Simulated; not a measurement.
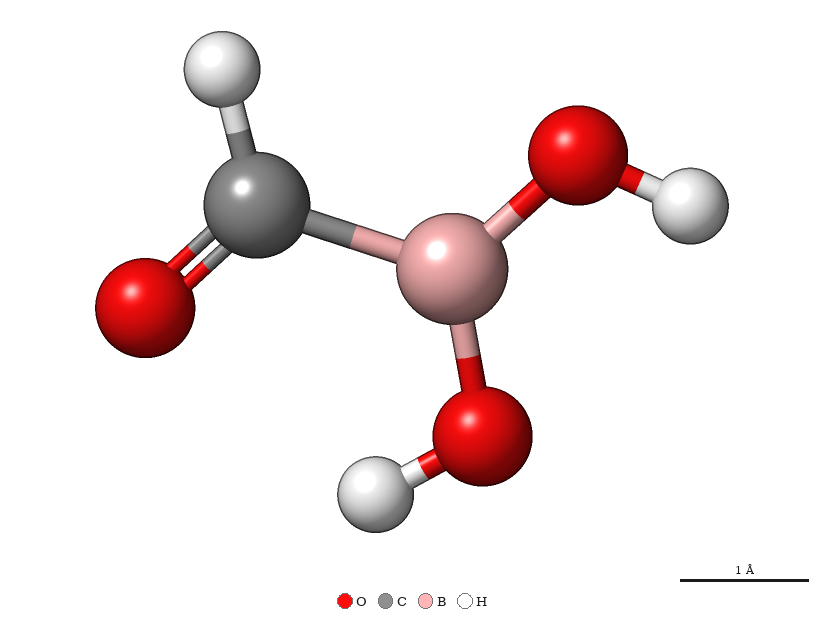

A ball-and-stick model of a molecule. Multiple sticks mark multiple bonds (one Kekulé form).

Computed geometry: PBE0-D4/def2-TZVP optimisation.

Q: Count the atoms of each element.

A: CH3BO3, 8 atoms: 1 carbon, 3 hydrogen, 1 boron and 3 oxygen.

Q: Give the symmetry (Schoenflies symbol).

A: Cs.

Q: How many atoms are distinct by symmetry?

A: 8: 1 O, 1 C, 1 B, 1 O, 1 O, 1 H, 1 H, 1 H.

Timing: the PBE0-D4/def2-TZVP relaxation behind this (8 atoms in its input) took 15 s (wall time) on 2 threads of Intel Xeon 6975P-C. The host was shared, and the program was a development build.
